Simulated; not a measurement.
AlHO···H₂

Input

```
crystal:
  periodic: [false, false, false]
  atoms:
    - { symbol: Al, position_ang: [-0.869123, -0.297559, 0.466221] }
    - { symbol: H, position_ang: [1.347347, 0.695554, -0.965383] }
    - { symbol: O, position_ang: [0.33083, -1.184277, 1.085101] }
    - { symbol: H, position_ang: [1.243053, 0.217823, -0.459701] }
    - { symbol: H, position_ang: [-2.052107, 0.568459, -0.126337] }
basis:
  gaussian: { orbitals: def2-TZVP }
hamiltonian:
  xc: pbe
relax:
  f_tol: 0.03
  max_steps: 50
output:
  orbitals: {}
```

Launched as:

```sh
dft run input.yaml --threads 2 --pin off --max-ram 3072MiB --backend cpu --events-out ev --progress --plain --runs-dir out
```

The fields are those of the relaxed geometry.

Level of theory: RKS PBE/def2-TZVP.

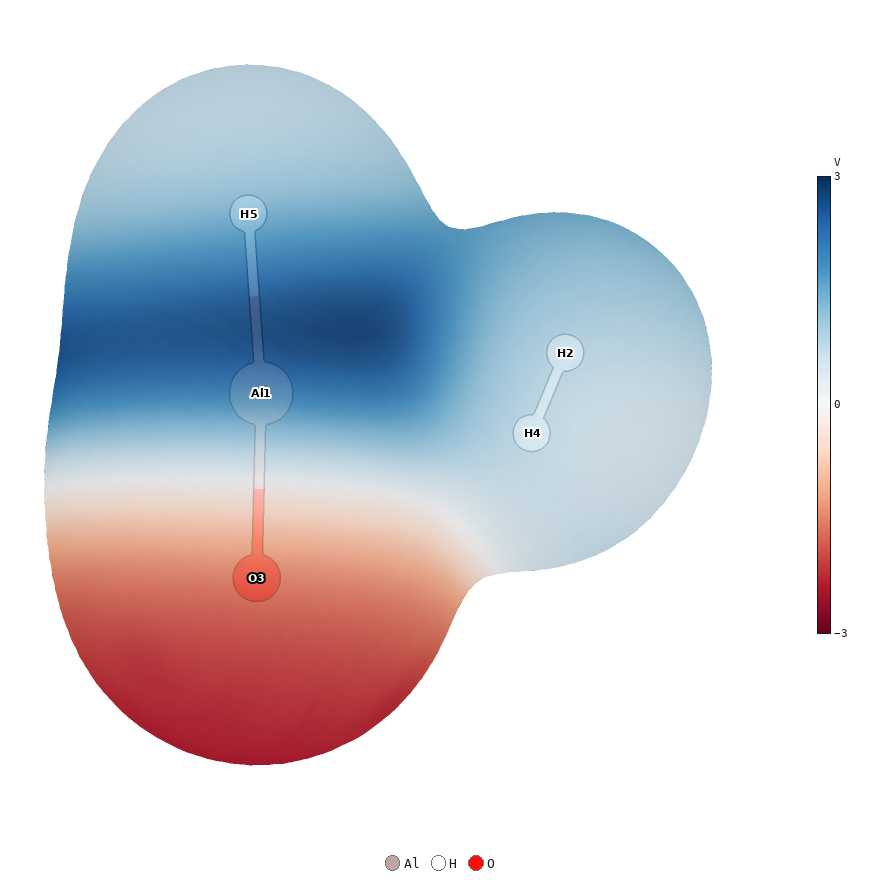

Figure 1. The molecular electrostatic potential painted on the density surface at 0.002 e/bohr³, seen across its widest extent; the colour scale runs from red (negative) to blue (positive).

> Which sites attract a positive test charge, and which a negative one?

A positive charge is drawn to the negative regions and a negative charge to the positive ones. The most negative region (about −2.4 V) lies over O3, the most positive (about +2.9 V) over Al1. O3 is a likely acceptor of a hydrogen bond.

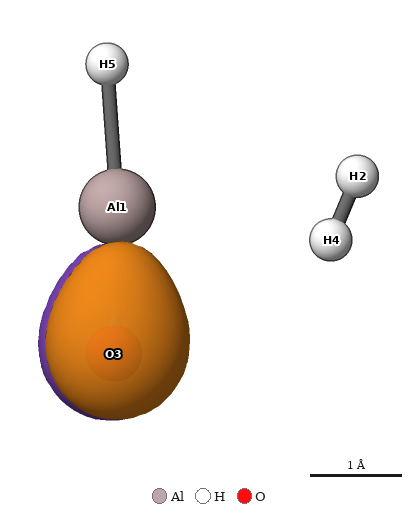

Figure 2. The HOMO−1 at ±0.2 Å⁻³ᐟ² (orange and purple are the two phases), seen at a tilt.

> What is the character of this orbital?

Its weight (Hirshfeld) is mainly on O3 (about 75 %) and Al1 (about 20 %); it changes sign across the molecular plane (π type). Its energy is −6.14 eV.

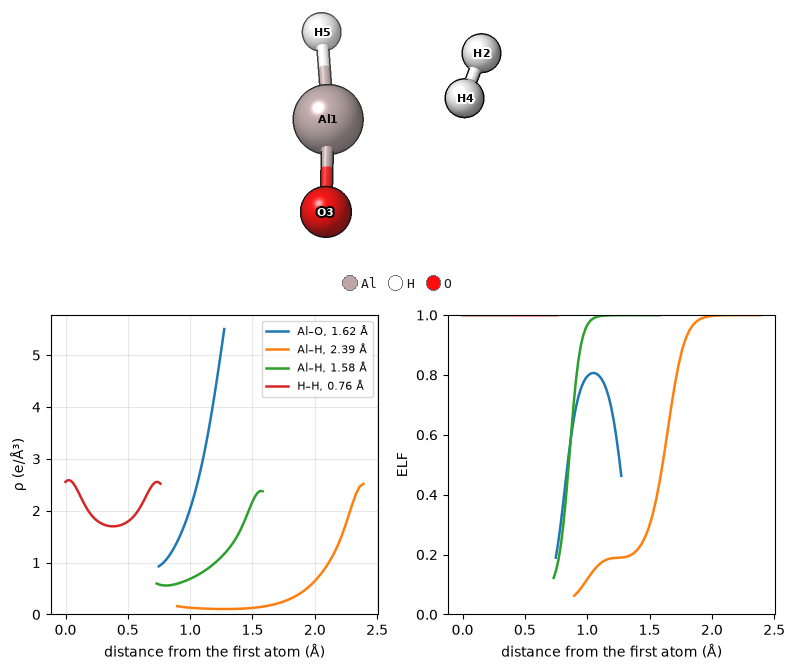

Figure 3. Total electron density and ELF along straight lines between neighbouring atoms. The curves leave out the atomic cores. The structure is drawn too.

> Compare the contacts.

Al–O (1.62 Å): ρ is about 1.1 e/Å³ halfway; the ELF peaks at about 0.80 in the valence shell of O, 0.6 Å from its nucleus, and is about 0.40 at the midpoint.
Al1···H4 (2.39 Å): the density falls to about 0.11 e/Å³ on the way; the ELF climbs to about 1 towards the hydrogen.
Al–H (1.58 Å): ρ at the midpoint is about 0.56 e/Å³; the ELF climbs to about 1 towards the hydrogen.
H–H (0.76 Å): the density is about 1.7 e/Å³ at the midpoint; the ELF is about 1 at the midpoint.

The PBE/def2-TZVP relaxation behind this (5 atoms in its input) took 5.3 s of wall time on 2 threads of Arm Neoverse V2, with a peak memory of 0.12 GiB. The host was shared, and the program was a development build.
